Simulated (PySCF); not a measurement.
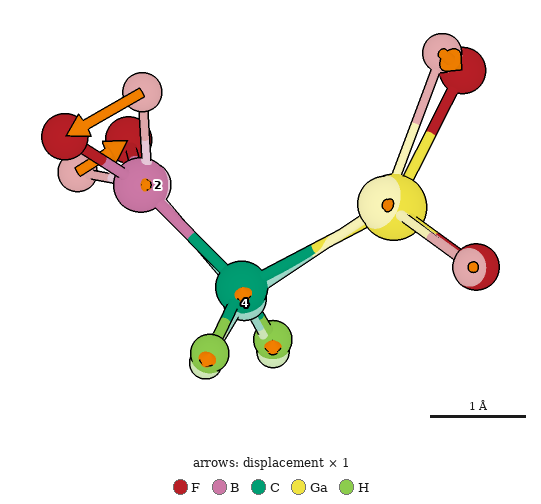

This is a relaxation of CH₂BF₄Ga. The starting structure is drawn faded, the final one solid; orange arrows show the displacements, at their true length. The two geometries are superimposed by the best rigid fit.

The picture is a ball-and-stick view, seen at a tilt.

The start comes from GFN2-xTB. Its atoms were then displaced at random by about 0.01 Å.

Method: PBE0-D3(BJ)/def2-SVP geometry optimisation, gas phase (PySCF 2.14.0, density-fitted response routines). 

Which element moves most?

Answer. Fluorine: up to 0.95 Å, against 0.18 Å for hydrogen.

What happened in the run?

Answer. Over 17 geometry steps the energy falls by 5.16 kcal/mol. The atom that moves furthest after the best rigid fit is an F atom (0.95 Å). By element the largest moves are F 0.95 Å, H 0.18 Å, C 0.18 Å, Ga 0.12 Å, B 0.10 Å. Among the contacts that change: C–Ga 2.016 → 1.943 Å, B–C 1.593 → 1.551 Å, B–F 1.279 → 1.318 Å, F–Ga 1.770 → 1.743 Å. Bond angles that change, for instance: B–C–Ga 100.5° → 110.2°, Ga–C–H 114.9° → 105.7°, F–B–C 126.3° → 121.7°. Among other motions, groups turn about B–C by about 45°.

The PBE0-D3(BJ)/def2-SVP geometry optimisation behind this (9 atoms in its input) took 2 min (wall time) on one thread of Arm Neoverse V2, with a peak memory of 0.52 GiB. The host was shared, so the time is rough.
